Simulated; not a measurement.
Atomic calculation, with input and output: Si⁺

- system: Si⁺ (Z = 14, 13 electrons) in the configuration [Ne] 3s2 3p1 (3p: 0.75 up, 0.25 down).
- method: non-relativistic Kohn-Sham, PBEsol, spin-polarised, spherical densities, point nucleus (the in-house radial solver)

### Input file
```
Z 14
configuration [Ne] 3s2 3p0.75 3p0.25
relativity non-relativistic
functional pbe_sol,pbe_sol
spin polarised
nucleus point
```

Energies in input and log are in hartree, lengths in bohr.

Hardware: 1 CPU thread, shared host.

### The program's output
```
1s      1   1.0000         -65.68161255
2s      1   1.0000          -5.43805793
2p      1   3.0000          -3.85811369
3s      1   1.0000          -0.70515933
3p      1   0.7500          -0.43670564
1s      2   1.0000         -65.67983857
2s      2   1.0000          -5.43613173
2p      2   3.0000          -3.85550371
3s      2   1.0000          -0.68511490
3p      2   0.2500          -0.41697651
Etot -288.3859528146148
Ekin 287.9125876010753
Encl -683.701319836372
Eh 127.21553774998134
Exc -19.8127583292994
err 1.4340415859619028e-09
it 14
```

### Orbitals

```csv
orbital,occupation,energy (eV),⟨r⟩ (bohr),outer maximum (bohr)
1s up,1,−1787.3,0.1118,0.0731
1s down,1,−1787.2,0.1118,0.0731
2s up,1,−147.977,0.5705,0.457
2s down,1,−147.925,0.5704,0.457
2p up,3,−104.985,0.5381,0.388
2p down,3,−104.914,0.5380,0.388
3s up,1,−19.188,2.063,1.75
3s down,1,−18.643,2.063,1.75
3p up,0.75,−11.883,2.446,2.03
3p down,0.25,−11.347,2.461,2.03
```

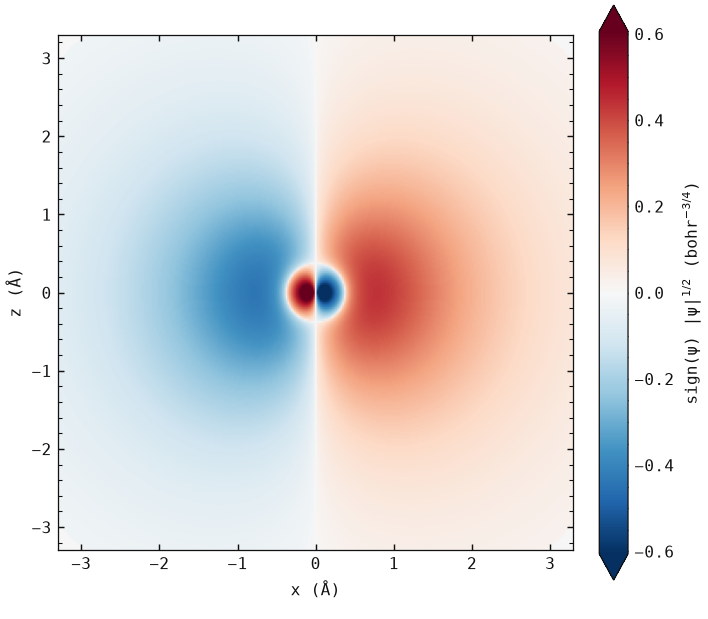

The 3p(x) orbital of down spin. The radial function comes from the spherical calculation and is multiplied by a real spherical harmonic; the overall sign is chosen so that the largest lobe of P(r) is positive. In the xz plane through the nucleus, the colour gives the signed square root of ψ. (1 bohr = 0.529 Å.) It has the nodal plane yz and 1 radial node, at r = 0.714 bohr. The outermost maximum of P² lies at 2.03 bohr, ⟨r⟩ = 2.46 bohr, 90 % of the charge lies within 3.79 bohr, and the eigenvalue is −11.3 eV, with 0.25 electrons in the shell for this spin.

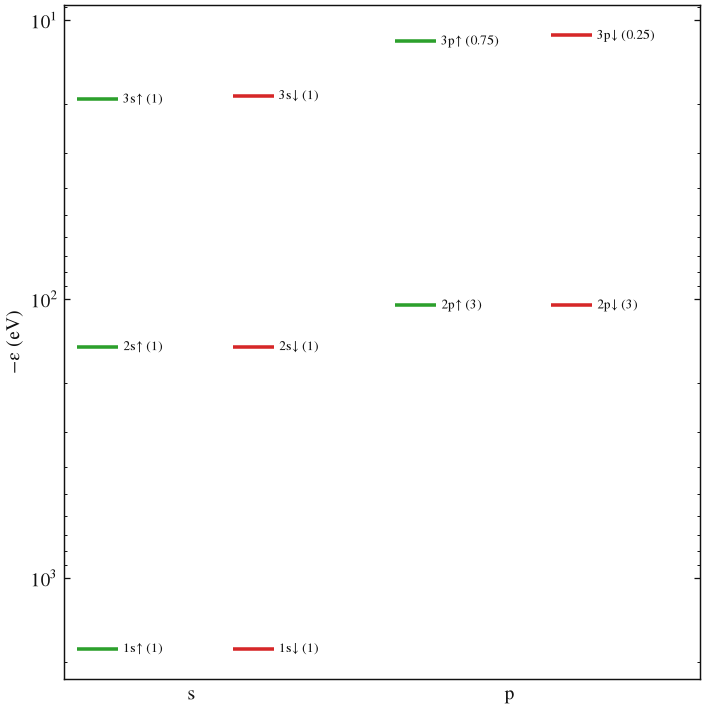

All occupied levels, on a logarithmic scale of binding energy, are drawn by angular momentum (occupations in brackets, up spins at the left of each column and down spins at the right). The highest occupied level is 3p down at −11.3 eV. The highest 4 occupied levels, from the top down, are 3p down (−11.3 eV), 3p up (−11.9 eV), 3s down (−18.6 eV), 3s up (−19.2 eV). The largest exchange splitting (down less up) among the shells drawn in both spins is that of 3s, 0.545 eV.

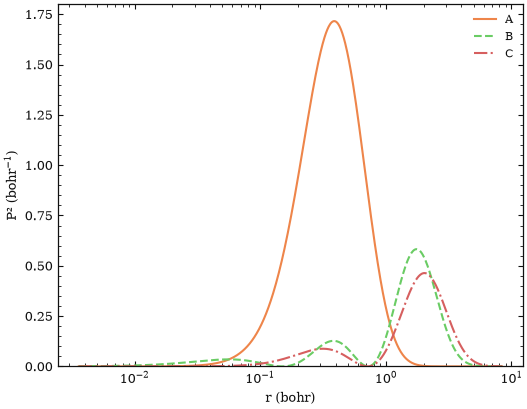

The radial probability densities P² of 2p up, 3p up and 3s up. A is 2p up; B is 3s up; C is 3p up. 2p up: outer maximum at 0.388 bohr, ⟨r⟩ = 0.538 bohr, 0 nodes, eigenvalue −105.0 eV; 3s up: outer maximum at 1.75 bohr, ⟨r⟩ = 2.06 bohr, 2 nodes, eigenvalue −19.2 eV; 3p up: outer maximum at 2.03 bohr, ⟨r⟩ = 2.45 bohr, 1 node, eigenvalue −11.9 eV.

### Summary

| quantity | value |
| --- | --- |
| outcome | converged |
| total energy | −288.385953 hartree |
| kinetic energy | 287.912588 hartree |
| electron–nucleus energy | −683.701320 hartree |
| Hartree energy | 127.215538 hartree |
| exchange–correlation energy | −19.812758 hartree |
| radius at density 0.001 e/bohr³ | 3.92 bohr |
| SCF iterations | 14 |

Run time: the run behind this needed 0.09 s on one thread (processor not recorded).
